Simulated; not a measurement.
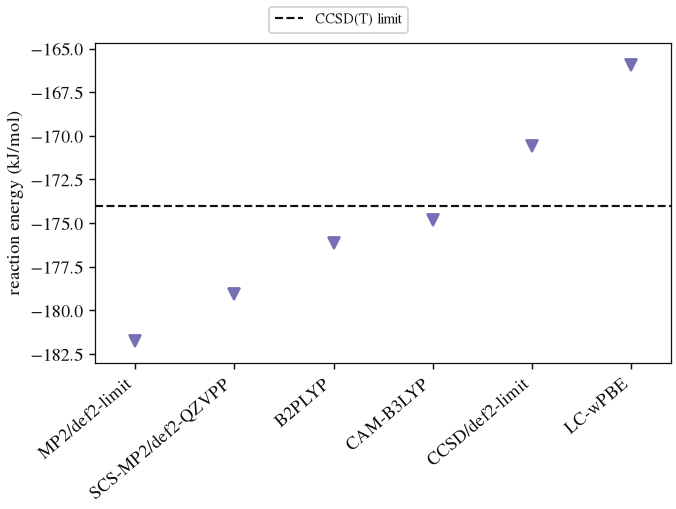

Electronic reaction energy of BSiNH₆ (B[SiH2]N) + CH₇NSi (CN[SiH3]) → CH₈BNSi (BN(C)[SiH3]) + SiNH₅ (N[SiH3]) (SMILES in brackets) at several levels (functionals in def2-TZVPP unless a basis is named), isolated molecules at PBE0-D4 triple-zeta geometries, minima by their frequencies, no zero-point or thermal terms. The line is frozen-core CCSD(T) at the basis limit (MP2 extrapolated from triple and quadruple zeta, plus CCSD(T) less MP2 in a smaller set). B2PLYP holds a correlation term that converges slowly with the basis, so part of the distance to the limit is basis error. No dispersion term is added to B2PLYP. The distance of SCS-MP2/def2-QZVPP to the limit includes basis error.

Q: What do zero-point energy and temperature add?

A: Zero-point change 1.4 kJ/mol; at 298.15 K and 1 bar the CCSD(T) limit plus thermal terms gives an enthalpy of reaction of −174.8 and a free energy of −169.2 kJ/mol (harmonic PBE0-D4 modes, ideal gas).

Q: What range do the values span, the line included?

A: From −181.7 kJ/mol (MP2/def2-limit) to −165.9 kJ/mol (LC-wPBE).
